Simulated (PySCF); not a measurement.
# ethanol (C2H6O): a tour of settings, part 2 of 2

PySCF 2.14.0. Atoms count from 0.

**4. Spin-spin couplings: revPBE/MINI**

Job settings and geometry (Å):

```
{"job": {"kind": "j", "xc": "revPBE", "basis": "MINI", "scf": {"aux": "def2-universal-jfit", "max_cycle": 94}}, "charge": 0, "multiplicity": 1}
C      0.918622     0.059366     0.042144
C     -0.522512    -0.430474    -0.053440
O     -1.415891     0.577742    -0.463885
H      1.572672    -0.761416     0.322719
H      1.005326     0.844965     0.791751
H      1.243677     0.457151    -0.916208
H     -0.837532    -0.847632     0.914837
H     -0.607330    -1.214522    -0.808908
H     -1.343473     1.320814     0.145811
```

With the program's defaults for keys left out, this is: revPBE/MINI indirect spin-spin coupling, non-relativistic, gas phase.

What it wrote:

```text
final grid: 65856 points
cycle   1  E = -153.6760002573  dE =  3.326e-01  |g| = 4.277e-01  |ddm| = 3.937e+00
cycle   2  E = -153.6227260689  dE =  5.327e-02  |g| = 6.123e-01  |ddm| = 1.770e+00
cycle   3  E = -153.7402728046  dE = -1.175e-01  |g| = 4.751e-02  |ddm| = 1.072e+00
cycle   4  E = -153.7409628743  dE = -6.901e-04  |g| = 1.788e-02  |ddm| = 1.154e-01
cycle   5  E = -153.7410679541  dE = -1.051e-04  |g| = 1.879e-03  |ddm| = 3.247e-02
cycle   6  E = -153.7410693483  dE = -1.394e-06  |g| = 5.452e-04  |ddm| = 4.528e-03
cycle   7  E = -153.7410694531  dE = -1.049e-07  |g| = 4.541e-05  |ddm| = 1.072e-03
cycle   8  E = -153.7410694540  dE = -8.314e-10  |g| = 5.428e-06  |ddm| = 1.022e-04
converged SCF energy = -153.7410694540

Indirect spin-spin couplings (Hz)
  i      j    bonds     total        FC       PSO       DSO        SD
  0 C    1 C    1     18.761    18.615    -0.870     0.185     0.831
  0 C    2 O    2      0.091    -0.252     0.414     0.017    -0.088
  0 C    3 H    1     67.152    65.974     0.096     0.787     0.295
  0 C    4 H    1     69.873    68.628     0.145     0.817     0.284
  0 C    5 H    1     70.966    69.735     0.118     0.805     0.307
  0 C    6 H    2     -1.396    -1.154    -0.068    -0.197     0.023
  0 C    7 H    2     -2.326    -2.104    -0.044    -0.206     0.029
  0 C    8 H    3      0.100     0.084     0.095    -0.051    -0.028
  1 C    2 O    1     24.782    23.766     1.883    -0.120    -0.747
  1 C    3 H    2     -2.309    -2.230     0.011    -0.137     0.048
  1 C    4 H    2     -3.329    -3.198    -0.022    -0.144     0.035
  1 C    5 H    2     -3.581    -3.437    -0.031    -0.140     0.027
  1 C    6 H    1     73.200    71.971    -0.100     1.097     0.233
  1 C    7 H    1     78.615    77.328    -0.024     1.093     0.218
  1 C    8 H    2     -3.195    -2.388    -0.302    -0.521     0.015
  2 O    3 H    3      1.109     0.654     0.178     0.272     0.005
  2 O    4 H    3     -0.593    -0.708    -0.011     0.058     0.068
  2 O    5 H    3      0.542     0.397     0.083     0.045     0.017
  2 O    6 H    2     -2.035    -1.980    -0.402     0.146     0.201
  2 O    7 H    2     -9.673    -9.108    -0.811     0.081     0.165
  2 O    8 H    1      6.397    13.357    -6.834    -0.744     0.618
  3 H    4 H    2     -8.695    -7.422     0.735    -2.273     0.265
  3 H    5 H    2     -8.660    -7.339     0.727    -2.314     0.266
  3 H    6 H    3      0.098     0.370     0.078    -0.437     0.087
  3 H    7 H    3      0.380     0.695     0.100    -0.497     0.082
  3 H    8 H    4     -1.972    -0.537     0.433    -1.844    -0.025
  4 H    5 H    2     -8.106    -6.904     0.721    -2.193     0.270
  4 H    6 H    3      1.346     1.666     0.093    -0.498     0.085
  4 H    7 H    3      5.245     7.397     0.583    -2.771     0.037
  4 H    8 H    4      1.375     0.155    -0.228     1.416     0.032
  5 H    6 H    3      5.714     7.855     0.585    -2.760     0.034
  5 H    7 H    3      1.625     1.916     0.098    -0.476     0.087
  5 H    8 H    4     -0.674    -0.129     0.163    -0.725     0.016
  6 H    7 H    2     -7.615    -6.664     0.552    -1.766     0.263
  6 H    8 H    3     -0.384     0.186     0.415    -1.062     0.077
  7 H    8 H    3      5.044     8.585     0.782    -4.418     0.096
```

Wall time 1.3 s (1 thread of Arm Neoverse V2, shared host); peak memory 0.44 GiB.

A normal end doesn't make this result sound: the basis MINI is minimal. Its HOMO lies at -6.03 eV, against -7.72 eV in step 3 (PBE0/cc-pVTZ), a different level, so the two don't compare directly.

**5. NMR shieldings: X3LYP/6-31G-J in benzene**

Settings changed since step 4:

```diff
@@ -1,2 +1,2 @@
-{"job": {"kind": "j", "xc": "revPBE", "basis": "MINI", "scf": {"aux": "def2-universal-jfit", "max_cycle": 94}}, "charge": 0, "multiplicity": 1}
+{"job": {"kind": "nmr", "xc": "X3LYP", "basis": "6-31G-J", "solvent": "benzene", "pop": false, "grid": 3, "scf": {"aux": "def2-universal-jkfit"}}, "charge": 0, "multiplicity": 1}
 C      0.918622     0.059366     0.042144
```

Level: GIAO X3LYP/6-31G-J NMR shielding, non-relativistic, IEF-PCM benzene.

What it wrote:

```text
final grid: 101168 points
cycle   1  E = -154.8685498555  dE =  2.061e-01  |g| = 6.487e-01  |ddm| = 2.328e+00
cycle   2  E = -154.7916167317  dE =  7.693e-02  |g| = 9.345e-01  |ddm| = 1.367e+00
cycle   3  E = -154.9501493431  dE = -1.585e-01  |g| = 6.003e-02  |ddm| = 8.416e-01
cycle   4  E = -154.9508233335  dE = -6.740e-04  |g| = 2.961e-02  |ddm| = 7.497e-02
cycle   5  E = -154.9510313106  dE = -2.080e-04  |g| = 1.255e-03  |ddm| = 2.468e-02
cycle   6  E = -154.9510316959  dE = -3.852e-07  |g| = 5.891e-04  |ddm| = 2.434e-03
cycle   7  E = -154.9510317801  dE = -8.424e-08  |g| = 1.343e-04  |ddm| = 6.338e-04
cycle   8  E = -154.9510317848  dE = -4.645e-09  |g| = 8.985e-06  |ddm| = 1.311e-04
cycle   9  E = -154.9510317848  dE = -2.328e-11  |g| = 1.093e-06  |ddm| = 1.408e-05
converged SCF energy = -154.9510317848

GIAO shielding tensors (ppm)
atom      isotropic    diamagn.    paramagn.     s11        s22        s33       span
  0 C      167.066     246.668     -79.602    148.819    165.048    187.331     38.513
  1 C      127.097     238.543    -111.445     96.568    115.965    168.759     72.191
  2 O      275.244     391.637    -116.393    231.042    270.691    324.000     92.958
  3 H       31.892      29.818       2.073     28.352     29.471     37.853      9.501
  4 H       32.079      30.280       1.800     29.112     30.452     36.673      7.561
  5 H       31.551      29.808       1.744     28.437     29.651     36.566      8.129
  6 H       28.894      28.977      -0.084     24.047     28.873     33.760      9.713
  7 H       29.036      28.823       0.213     24.559     28.910     33.640      9.080
  8 H       33.215      30.447       2.768     25.715     30.892     43.038     17.322
```

It took 3 s on 1 thread of Arm Neoverse V2, shared host; peak memory 0.44 GiB.

No reference compound was run at this level, so shieldings alone are listed. Atoms listed in one row are averaged.

| atoms | environment | σ (ppm) |
| --- | --- | --- |
| C1 | sp3 CH2 bonded to O | 127.1 |
| C0 | methyl carbon | 167.1 |
| H6, H7 | hydrogen on an sp3 CH2 bonded to O | 28.96 |
| H3, H4, H5 | hydrogen on a methyl carbon | 31.84 |
| H8 | hydrogen on an alcohol oxygen | 33.22 |
| O2 | alcohol oxygen | 275.2 |

**6. TDDFT and polarisability: OLYP/def2-SVPD**

Settings changed since step 5:

```diff
@@ -1,2 +1,2 @@
-{"job": {"kind": "nmr", "xc": "X3LYP", "basis": "6-31G-J", "solvent": "benzene", "pop": false, "grid": 3, "scf": {"aux": "def2-universal-jkfit"}}, "charge": 0, "multiplicity": 1}
+{"job": {"kind": "uv", "xc": "OLYP", "basis": "def2-SVPD", "nstates": 25, "ntriplets": 5, "tda": true}, "charge": 0, "multiplicity": 1}
 C      0.918622     0.059366     0.042144
```

With the program's defaults for keys left out, this is: TDA OLYP/def2-SVPD, vertical, gas phase, core orbitals frozen in the response.

What it wrote:

```text
coarse grid: 6984 points
cycle   1  E = -154.7466634788  dE =  1.109e-01  |g| = 6.807e-01  |ddm| = 3.354e+00
cycle   2  E = -154.3862529623  dE =  3.604e-01  |g| = 1.457e+00  |ddm| = 2.771e+00
cycle   3  E = -154.8437383644  dE = -4.575e-01  |g| = 1.490e-01  |ddm| = 2.413e+00
cycle   4  E = -154.8479338273  dE = -4.195e-03  |g| = 7.101e-02  |ddm| = 2.326e-01
cycle   5  E = -154.8491412475  dE = -1.207e-03  |g| = 1.129e-02  |ddm| = 9.182e-02
cycle   6  E = -154.8491699866  dE = -2.874e-05  |g| = 2.806e-03  |ddm| = 1.891e-02
cycle   7  E = -154.8491716329  dE = -1.646e-06  |g| = 1.014e-03  |ddm| = 4.171e-03
final grid: 65856 points
cycle   8  E = -154.8795659399  dE = -1.153e-05  |g| = 1.716e-02  |ddm| = 1.349e-01
cycle   9  E = -154.8794013782  dE =  1.646e-04  |g| = 3.365e-02  |ddm| = 3.860e-02
cycle  10  E = -154.8796229325  dE = -2.216e-04  |g| = 1.912e-03  |ddm| = 2.666e-02
cycle  11  E = -154.8796238320  dE = -8.994e-07  |g| = 3.178e-04  |ddm| = 2.128e-03
cycle  12  E = -154.8796238567  dE = -2.472e-08  |g| = 5.081e-05  |ddm| = 4.448e-04
cycle  13  E = -154.8796238573  dE = -5.866e-10  |g| = 1.146e-05  |ddm| = 8.634e-05
converged SCF energy = -154.8796238573

Static polarisability (au): isotropic 33.797, principal 31.157 33.652 36.583

Singlet excitations
state   eV       nm        f      main configurations
  1   5.8708    211.2   0.01434   H->L 1.00
  2   6.6720    185.8   0.01199   H->L+1 0.98
  3   6.9654    178.0   0.01986   H->L+2 0.98
  4   7.3767    168.1   0.01761   H-1->L 0.98
  5   7.5634    163.9   0.05058   H->L+3 0.98
  6   8.1679    151.8   0.01597   H-1->L+1 0.96
  7   8.2353    150.6   0.02232   H->L+4 0.97
  8   8.4771    146.3   0.03040   H-1->L+2 0.98
  9   8.5837    144.4   0.01171   H->L+5 0.90
 10   8.6658    143.1   0.01877   H-2->L 0.94
 11   8.8341    140.3   0.01006   H->L+6 0.67, H-3->L 0.23
 12   8.9083    139.2   0.02370   H-3->L 0.67, H->L+6 0.17
 13   9.0046    137.7   0.00459   H->L+7 0.88
 14   9.0579    136.9   0.04121   H-1->L+3 0.91
 15   9.3670    132.4   0.00865   H->L+8 0.87
 16   9.4657    131.0   0.00720   H-2->L+1 0.92
 17   9.6630    128.3   0.01096   H-3->L+1 0.73, H->L+9 0.17
 18   9.6847    128.0   0.00320   H->L+9 0.78, H-3->L+1 0.19
 19   9.7550    127.1   0.02674   H-1->L+4 0.96
 20   9.7933    126.6   0.05110   H-2->L+2 0.92
 21  10.0261    123.7   0.06370   H-3->L+2 0.86
 22  10.1066    122.7   0.04004   H-1->L+5 0.88
 23  10.1852    121.7   0.03955   H-4->L 0.91
 24  10.2540    120.9   0.01585   H->L+10 0.81, H-1->L+6 0.12
 25  10.3304    120.0   0.02299   H-1->L+6 0.52, H-2->L+3 0.28, H->L+11 0.10

Triplet excitations (Tamm-Dancoff, eV): 5.6867 6.5112 6.8817 7.1833 7.4173
```

Run time: 5.3 s. Hardware: 1 thread of Arm Neoverse V2, shared host; peak memory 0.44 GiB.

In short: HOMO -6.17 eV, LUMO -0.42 eV; lowest singlet 5.87 eV.

**7. Run by run: electronic excitations**

Excitations and ground-state properties, with basis size and wall time:

| run | lowest singlet (eV) | brightest (eV) | f | gap (eV) | α (Å³) | μ (D) | functions | time |
| --- | --- | --- | --- | --- | --- | --- | --- | --- |
| PBE0/def2-SVPD | 7.00 | 8.92 | 0.062 | 8.50 | 4.83 | 1.73 | 111 | 5.1 s |
| OLYP/def2-SVPD | 5.87 | 10.03 | 0.064 | 5.75 | 5.01 | 1.64 | 111 | 5.3 s |

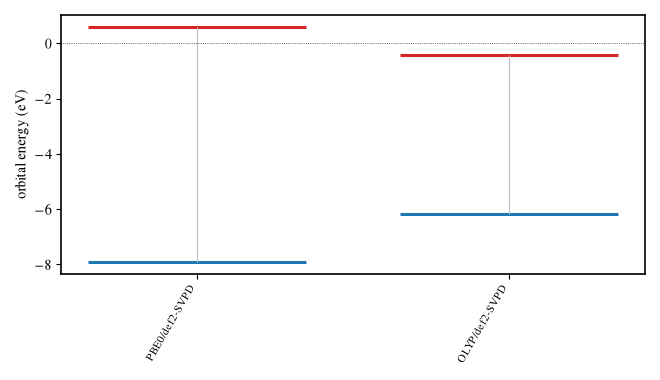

HOMO (blue) and LUMO (red) run by run.

**8. Summary of results**

The summary covers parts 1 to 2.

| quantity | value |
| --- | --- |
| lowest singlet (PBE0/def2-SVPD) | 7.00 eV (177 nm), f = 0.010 |
| brightest single state of those computed | state 5, 8.92 eV, f = 0.062 |
| lowest triplet | 6.69 eV |
| surface potential, least and greatest | -1.63 V and 2.08 V |
| largest coupling of the table (PBE0/cc-pVTZ) | 1J(C,H) C1–H6, 123.1 Hz |
| shieldings of C, H, O (X3LYP/6-31G-J, benzene, a mean where the table joins atoms) | C1 127.1, C0 167.1, H6 29.0, H3 31.8, H8 33.2, O2 275.2 ppm |
| range of the lowest singlet | 5.87 to 7.00 eV |
| property runs in this session | 5, of which 0 failed and 1 gave unsound results |

**Reading.** Single values in the summary come from the first run of each kind that ended normally (PBE0/def2-SVPD; PBE0/cc-pVTZ; X3LYP/6-31G-J), which need not be the best level. The first singlet state (HOMO→LUMO 0.94) lies at 7.00 eV and is weak; of the 6 states computed, the strongest absorption comes from state 5 at 8.92 eV. The lowest triplet lies 0.31 eV below the lowest singlet. States above −ε(HOMO) lie where TDDFT describes them poorly and they hang on the basis; the brightest is among them. In the run at PBE0/cc-pVTZ, the largest coupling of the table is C1–H6 (mean over like pairs), 123.1 Hz, of which the Fermi-contact term gives 121.8 Hz. At X3LYP/6-31G-J: The largest span, 93 ppm, is at O2, where the paramagnetic term is -116 ppm. The lowest singlet runs from 5.87 eV (OLYP/def2-SVPD) to 7.00 eV (PBE0/def2-SVPD), while the orbital gap spans 5.75 to 8.50 eV. The lowest state need not be the same one in every run. The runs solved for a few states only, so the brightest column depends on that window. Couplings from bases without tight functions are rough.
